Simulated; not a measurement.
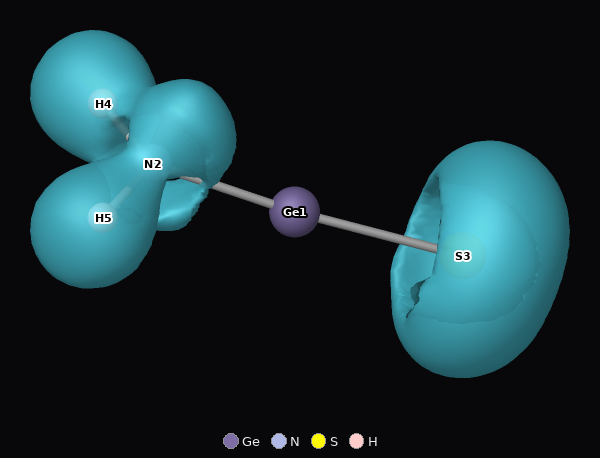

GeH$_{2}$NS (charge +1). Isosurface of the electron localisation function at 0.8 (cyan), seen at an oblique angle. Core shells and regions of very low density are left out.

Geometry: PBE-D3(BJ)/def2-SVP.

The calculation used isolated molecule in a Gaussian basis; Kohn-Sham density functional theory, functional PBE0.

Input

```
crystal:
  periodic: [false, false, false]
  atoms:
    - {symbol: Ge, position_ang: [-3.041783, 0.300989, 2.053813]}
    - {symbol: N, position_ang: [-3.487054, -1.058440, 1.042281]}
    - {symbol: S, position_ang: [-2.369049, 1.757225, 3.224845]}
    - {symbol: H, position_ang: [-4.106554, -1.794261, 1.411254]}
    - {symbol: H, position_ang: [-3.483550, -0.960695, 0.016714]}
basis:
  gaussian: {orbitals: def2-TZVPD}
total_charge: 1
hamiltonian: {xc: {name: PBE0}}
output: {forces: true, orbitals: {seedname: orbitals}}
```

Command:

```sh
dft run input.yaml --threads 1 --pin off --max-ram 2610MiB --events-out events.jsonl --progress --plain --runs-dir runs
```

> Identify the bonds, lone pairs and shells in this picture.

The ELF exceeds this value in one ring or bowl of non-bonding electrons around S and one joined region spread over several atoms (H, N), in which their bonds and any lone pairs are merged.

Values along some short contacts:
Ge–N (1.75 Å): the ELF peaks at about 0.85 in the valence shell of N, 0.6 Å from its nucleus, and is about 0.45 at the midpoint. Ge–S (1.99 Å): the ELF peaks at about 0.70 in the valence shell of S, 0.9 Å from its nucleus, and is about 0.60 at the midpoint.

Cost: the run behind this (5 atoms in its input) took 14 s of wall time on one thread of AMD EPYC (Zen 3). The host was shared, so the time is rough. The program was a development build.
